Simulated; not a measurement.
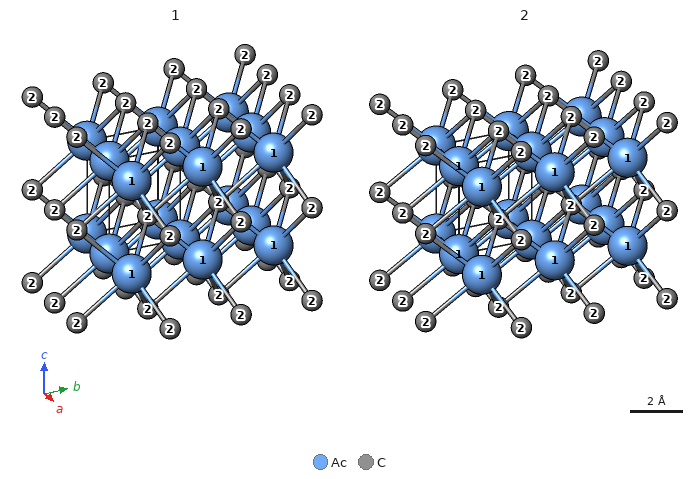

Two geometries of solid AcC (built on the WC type) (coarse preliminary run), drawn at one scale. One is the start of a relaxation, the other its converged end. A ball-and-stick model of the cell of the calculation, repeated 2 × 2 × 1 with one cell outlined, seen slightly off an axis.

The calculation used DFT PBEsol, scalar-relativistic, plane waves, PAW. Set-up: plane-wave cutoff 600 eV; k-point mesh 6 × 6 × 6; occupations gaussian; smearing width 0.05 eV; no spin polarisation; cell relaxed at fixed volume; force threshold 0.04 eV/Å; at most 40 steps.

> Which of the two is the end point?

Structure 2 is the relaxed one. The atoms keep their places relative to the cell (all moves are under 0.005 Å). The drawn cell changes at constant volume: a = b 3.786 → 3.889 Å (+2.7 %), c 3.695 → 3.503 Å (−5.2 %). Some distances before and after: Ac1–Ac1 3.695 → 3.503 Å, Ac1–C2 2.862 → 2.847 Å. Bond angles that change, for instance: C2–Ac1–C2 80.4° → 75.9°, Ac1–C2–Ac1 80.4° → 75.9°, Ac1–C2–Ac1 82.8° → 86.1°. The space group stays P-6m2 (No. 187). The energy falls by 40.7 meV per atom in 2 accepted moves (3 points after the start). All forces vanish by symmetry, so only the cell relaxes. The pressure goes from −7.19 to −6.39 GPa. At 1 point the geometry stayed and the basis and grid were re-selected for the new cell (energy shift of less than 0.05 meV per atom at most each time).

The PBEsol fixed-volume relaxation behind this (2 atoms in its input) took 14 s of wall time on 4 threads (processor not recorded). The program was a development build.
